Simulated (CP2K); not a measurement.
# C 1s spectrum of furfural

Furfural (C₅H₄O₂) as a free molecule: its C 1s excitations, computed by linear-response time-dependent DFT in CP2K (PBE with 45 % exact exchange, aug-cc-pVDZ basis) at a relaxed geometry; the core level is corrected by the GW2X method. Each line is drawn as a Gaussian of 0.6 eV full width. Dashed lines mark the ionisation thresholds.

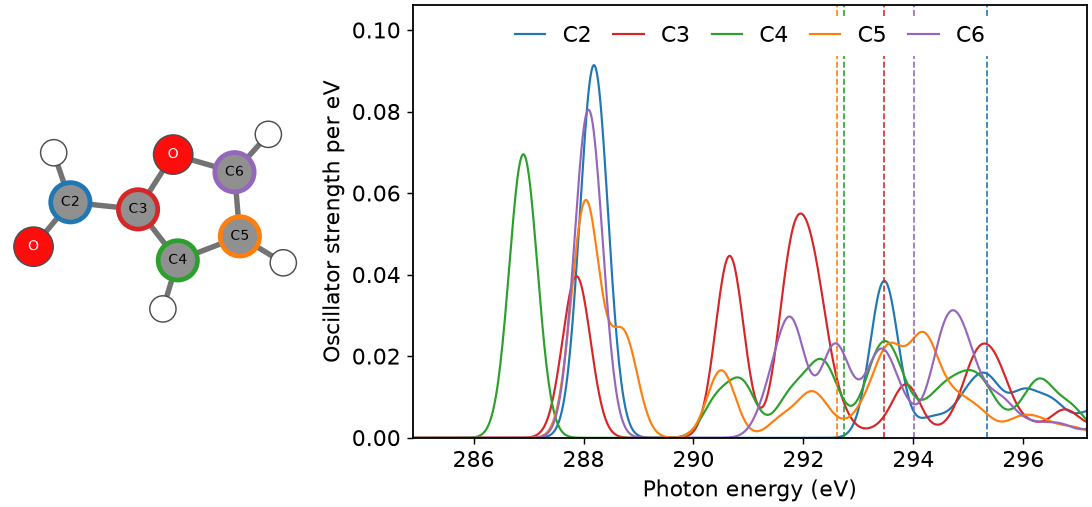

The first maxima lie at 286.9 eV for C4 (bonded to two C and H), 287.9 eV for C3 (bonded to two C and O), 288.0 eV for C5 (bonded to two C and H), 288.1 eV for C6 (bonded to C, O and H) and 288.2 eV for C2 (bonded to C, O and H). The level of C2 is the deepest: its ionisation energy, 295.3 eV, exceeds that of C5 by 2.7 eV. C 1s lines computed in this way lie anywhere from about right to 2.5 eV too high, depending on the molecule; vibrations are left out. Above the threshold the continuum is cut into single lines by the finite basis, so their positions mean little.

Run time: 23 s on 4 threads of Arm Neoverse V2, shared host (CP2K, core-level spectrum, PBEh(45%), all-electron, C5H4O2, 11 atoms, basis aug-cc-pVDZ).
